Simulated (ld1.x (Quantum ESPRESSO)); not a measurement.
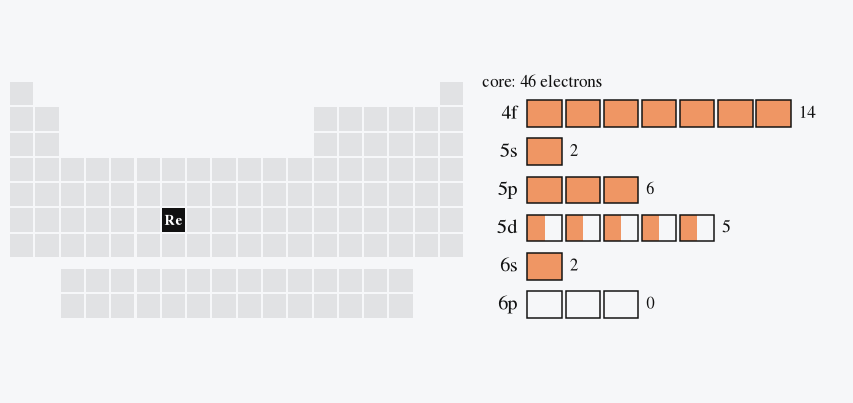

**Figure 1.** Left, the place of rhenium in the periodic table; right, the valence shells of the reference configuration: a box for each of the 2l + 1 orbitals, shaded by the share of the shell that is filled, with the electron count at the right.

**Run report: Re, pseudopotential generation**

Rhenium (Re, Z = 75), core [Kr] 4d10, reference valence 4f14 5s2 5p6 5d5 6s2 6p0, valence charge 29. Level asked for: ultrasoft potential, LDA (PZ), scalar-relativistic, made with ld1.x (Quantum ESPRESSO) 7.5.

**The input**
```
 &input
   title='Re', zed=75., rel=1, dft='PZ', iswitch=3,
   config='[Xe] 4f14 5d5 6s2 6p0',
   nld=4, rlderiv=2.40, eminld=-8.0, emaxld=5.0, deld=0.04
 /
 &inputp
   pseudotype=3, tm=.true., lloc=-1, rcloc=2.10,
   nlcc=.false.,
   file_pseudopw='Re.UPF', file_wfcaegen='ae.wfc', file_wfcncgen='nc.wfc', file_beta='beta', file_chi='chi', file_wfcusgen='us.wfc'
 /
8
5S  1  0   2.00   0.00  1.70  1.85  0.0
6S  2  0   2.00   0.00  1.70  1.85  0.0
5P  2  1   6.00   0.00  1.60  1.75  0.0
6P  3  1   0.00   0.00  1.60  1.75  0.0
5D  3  2   5.00   0.00  1.60  2.20  0.0
5D  3  2   0.00   0.05  1.60  2.20  0.0
4F  4  3  14.00   0.00  0.70  0.75  0.0
4F  4  3   0.00  -2.60  0.70  0.75  0.0
 &test
   configts(1)='4f14 5s2 5p6 5d5 6s2 6p0'
 /
```

Launched with:
```bash
ld1.x < Re.in > Re.out
```

**The program's output**
```
     Program LD1 v.7.5
     --------------------------- All-electron run ----------------------------

     Re
     scalar relativistic calculation

     atomic number is 75.00
     dft =PZ   lsd =0 sic =0 latt =0  beta=0.20 tr2=1.0E-14
     Exchange-correlation= PZ
                           (   1   1   0   0   0   0   0)
     mesh =1275 r(mesh) = 100.23444 a.u. xmin = -7.00 dx = 0.01250
     1 Ry =  13.60569312 eV, c = 137.03599908

     n l     nl                  e(Ry)          e(Ha)          e(eV)
     1 0     1S 1( 2.00)     -5263.0806     -2631.5403    -71607.8595
     2 0     2S 1( 2.00)      -912.6070      -456.3035    -12416.6510
     2 1     2P 1( 6.00)      -796.6832      -398.3416    -10839.4270
     3 0     3S 1( 2.00)      -211.2509      -105.6255     -2874.2149
     3 1     3P 1( 6.00)      -177.0762       -88.5381     -2409.2439
     4 0     4S 1( 2.00)       -44.0356       -22.0178      -599.1351
     4 1     4P 1( 6.00)       -32.8221       -16.4111      -446.5677
     3 2     3D 1(10.00)      -138.2797       -69.1398     -1881.3907
     5 0     5S 1( 2.00)        -6.2846        -3.1423       -85.5064
     5 1     5P 1( 6.00)        -3.4698        -1.7349       -47.2093
     4 2     4D 1(10.00)       -18.7554        -9.3777      -255.1807
     4 3     4F 1(14.00)        -3.1310        -1.5655       -42.5991
     5 2     5D 1( 5.00)        -0.4096        -0.2048        -5.5722
     6 0     6S 1( 2.00)        -0.4529        -0.2265        -6.1624
     6 1     6P 1( 0.00)        -0.1057        -0.0528        -1.4379

     final scf error:  5.0E-15 reached in  29 iterations

     Etot =  -33365.215906 Ry,  -16682.607953 Ha, -453956.888602 eV

     Ekin =   36869.609471 Ry,   18434.804736 Ha,  501636.592027 eV
     Encl =  -82616.592699 Ry,  -41308.296350 Ha,-1124056.007132 eV
     Eh   =   13023.310770 Ry,    6511.655385 Ha,  177191.169785 eV
     Exc  =    -641.543448 Ry,    -320.771724 Ha,   -8728.643282 eV

     normalization and overlap integrals

     s(1S/1S) =  1.000000  <r> =   0.0180  <r2> =    0.0004  r(max) =   0.0112
     s(2S/2S) =  1.000000  <r> =   0.0763  <r2> =    0.0069  r(max) =   0.0644
     s(2P/2P) =  1.000000  <r> =   0.0684  <r2> =    0.0057  r(max) =   0.0527
     s(3S/3S) =  1.000000  <r> =   0.1976  <r2> =    0.0446  r(max) =   0.1818
     s(3P/3P) =  1.000000  <r> =   0.1980  <r2> =    0.0454  r(max) =   0.1795
     s(4S/4S) =  1.000000  <r> =   0.4408  <r2> =    0.2194  r(max) =   0.4148
     s(4P/4P) =  1.000000  <r> =   0.4689  <r2> =    0.2501  r(max) =   0.4306
     s(3D/3D) =  1.000000  <r> =   0.1793  <r2> =    0.0377  r(max) =   0.1470
     s(5S/5S) =  1.000000  <r> =   1.0347  <r2> =    1.2031  r(max) =   0.9347
     s(5P/5P) =  1.000000  <r> =   1.2075  <r2> =    1.6541  r(max) =   1.0592
     s(4D/4D) =  1.000000  <r> =   0.5002  <r2> =    0.2899  r(max) =   0.4415
     s(4F/4F) =  1.000000  <r> =   0.5805  <r2> =    0.4193  r(max) =   0.4148
     s(5D/5D) =  1.000000  <r> =   1.9308  <r2> =    4.5370  r(max) =   1.4298
     s(6S/6S) =  1.000000  <r> =   3.0541  <r2> =   10.6617  r(max) =   2.5409
     s(6P/6P) =  1.000000  <r> =   4.6061  <r2> =   24.9332  r(max) =   3.6057

     ------------------------ End of All-electron run ------------------------

     --------------------- Generating US pseudopotential ---------------------

      Generating local potential from pseudized AE potential:
      Matching radius rcloc =   2.1000

      Local pseudo, rcloc= 2.080 Estimated cut-off energy=     5.80 Ry

      Wfc   5S  rcut= 1.703  Using Troullier-Martins method
      Wfc-us  5S rcutus= 1.836  Estimated cut-off energy=    16.87 Ry

      Wfc   6S  rcut= 1.703  Using Troullier-Martins method
      Wfc-us  6S rcutus= 1.836  Estimated cut-off energy=    34.30 Ry

      Wfc   5P  rcut= 1.580  Using Troullier-Martins method
      Wfc-us  5P rcutus= 1.746  Estimated cut-off energy=    27.64 Ry

      Wfc   6P  rcut= 1.580  Using Troullier-Martins method
      Wfc-us  6P rcutus= 1.746  Estimated cut-off energy=    49.38 Ry

      Wfc   5D  rcut= 1.580  Using Troullier-Martins method
      Wfc-us  5D rcutus= 2.187  Estimated cut-off energy=    24.19 Ry

      Wfc   5D  rcut= 1.580  Using Troullier-Martins method
      Wfc-us  5D rcutus= 2.187  Estimated cut-off energy=    26.53 Ry

      Wfc   4F  rcut= 0.692  Using Troullier-Martins method
      Wfc-us  4F rcutus= 0.746  Estimated cut-off energy=   283.65 Ry

      Wfc   4F  rcut= 0.692  Using Troullier-Martins method
      Wfc-us  4F rcutus= 0.746  Estimated cut-off energy=   286.76 Ry

       Warning: n=1, l=0 expected 0 nodes, found 1
       Setting wfc to zero for this iteration
       (This warning will only be printed once per wavefunction)

     ------------------- End of pseudopotential generation -------------------

     --------------------------- All-electron run ----------------------------

     Re
     scalar relativistic calculation

     atomic number is 75.00
     dft =PZ   lsd =0 sic =0 latt =0  beta=0.20 tr2=1.0E-14
     Exchange-correlation= PZ
                           (   1   1   0   0   0   0   0)
     mesh =1275 r(mesh) = 100.23444 a.u. xmin = -7.00 dx = 0.01250
     1 Ry =  13.60569312 eV, c = 137.03599908

     n l     nl                  e(Ry)          e(Ha)          e(eV)
     1 0     1S 1( 2.00)     -5263.0806     -2631.5403    -71607.8595
     2 0     2S 1( 2.00)      -912.6070      -456.3035    -12416.6510
     2 1     2P 1( 6.00)      -796.6832      -398.3416    -10839.4270
     3 0     3S 1( 2.00)      -211.2509      -105.6255     -2874.2149
     3 1     3P 1( 6.00)      -177.0762       -88.5381     -2409.2439
     4 0     4S 1( 2.00)       -44.0356       -22.0178      -599.1351
     4 1     4P 1( 6.00)       -32.8221       -16.4111      -446.5677
     3 2     3D 1(10.00)      -138.2797       -69.1398     -1881.3907
     5 0     5S 1( 2.00)        -6.2846        -3.1423       -85.5064
     5 1     5P 1( 6.00)        -3.4698        -1.7349       -47.2093
     4 2     4D 1(10.00)       -18.7554        -9.3777      -255.1807
     4 3     4F 1(14.00)        -3.1310        -1.5655       -42.5991
     5 2     5D 1( 5.00)        -0.4096        -0.2048        -5.5722
     6 0     6S 1( 2.00)        -0.4529        -0.2265        -6.1624
     6 1     6P 1( 0.00)        -0.1057        -0.0528        -1.4379

     final scf error:  5.0E-15 reached in  29 iterations

     Etot =  -33365.215906 Ry,  -16682.607953 Ha, -453956.888602 eV

     Ekin =   36869.609471 Ry,   18434.804736 Ha,  501636.592027 eV
     Encl =  -82616.592699 Ry,  -41308.296350 Ha,-1124056.007132 eV
     Eh   =   13023.310770 Ry,    6511.655385 Ha,  177191.169785 eV
     Exc  =    -641.543448 Ry,    -320.771724 Ha,   -8728.643282 eV

     normalization and overlap integrals

     s(1S/1S) =  1.000000  <r> =   0.0180  <r2> =    0.0004  r(max) =   0.0112
     s(2S/2S) =  1.000000  <r> =   0.0763  <r2> =    0.0069  r(max) =   0.0644
     s(2P/2P) =  1.000000  <r> =   0.0684  <r2> =    0.0057  r(max) =   0.0527
     s(3S/3S) =  1.000000  <r> =   0.1976  <r2> =    0.0446  r(max) =   0.1818
     s(3P/3P) =  1.000000  <r> =   0.1980  <r2> =    0.0454  r(max) =   0.1795
     s(4S/4S) =  1.000000  <r> =   0.4408  <r2> =    0.2194  r(max) =   0.4148
     s(4P/4P) =  1.000000  <r> =   0.4689  <r2> =    0.2501  r(max) =   0.4306
     s(3D/3D) =  1.000000  <r> =   0.1793  <r2> =    0.0377  r(max) =   0.1470
     s(5S/5S) =  1.000000  <r> =   1.0347  <r2> =    1.2031  r(max) =   0.9347
     s(5P/5P) =  1.000000  <r> =   1.2075  <r2> =    1.6541  r(max) =   1.0592
     s(4D/4D) =  1.000000  <r> =   0.5002  <r2> =    0.2899  r(max) =   0.4415
     s(4F/4F) =  1.000000  <r> =   0.5805  <r2> =    0.4193  r(max) =   0.4148
     s(5D/5D) =  1.000000  <r> =   1.9308  <r2> =    4.5370  r(max) =   1.4298
     s(6S/6S) =  1.000000  <r> =   3.0541  <r2> =   10.6617  r(max) =   2.5409
     s(6P/6P) =  1.000000  <r> =   4.6061  <r2> =   24.9332  r(max) =   3.6057

     ------------------------ End of All-electron run ------------------------

     Computing logarithmic derivative in   2.40195

       Warning: n=2, l=0 expected 1 nodes, found 0
       Setting wfc to zero for this iteration
       (This warning will only be printed once per wavefunction)

       Zero norm: self consistency problem; state:  5 (l=  0, j=0.0)

       Warning: n=4, l=3 expected 0 nodes, found 1
       Setting wfc to zero for this iteration
       (This warning will only be printed once per wavefunction)

       Zero norm: self consistency problem; state:  1 (l=  3, j=0.0)

       Warning: n=2, l=1 expected 0 nodes, found 1
       Setting wfc to zero for this iteration
       (This warning will only be printed once per wavefunction)

       Zero norm: self consistency problem; state:  5 (l=  0, j=0.0)
       Zero norm: self consistency problem; state:  5 (l=  0, j=0.0)
       Zero norm: self consistency problem; state:  5 (l=  0, j=0.0)
       Zero norm: self consistency problem; state:  5 (l=  0, j=0.0)
       Zero norm: self consistency problem; state:  1 (l=  3, j=0.0)

 %%%%%%%%%%%%%%%%%%%%%%%%%%%%%%%%%%%%%%%%%%%%%%%%%%%%%%%%%%%%%%%%%%%%%%%%%%%%%%
     Error in routine normalize (2):
     negative norm?
 %%%%%%%%%%%%%%%%%%%%%%%%%%%%%%%%%%%%%%%%%%%%%%%%%%%%%%%%%%%%%%%%%%%%%%%%%%%%%%

     stopping ...
```

**What the run reported**

- outcome: ended with an error
- hardware: 1 CPU thread, shared host
- wall time: 1.4 s

**What went wrong**

The generator stopped with the message “normalize: negative norm?”.
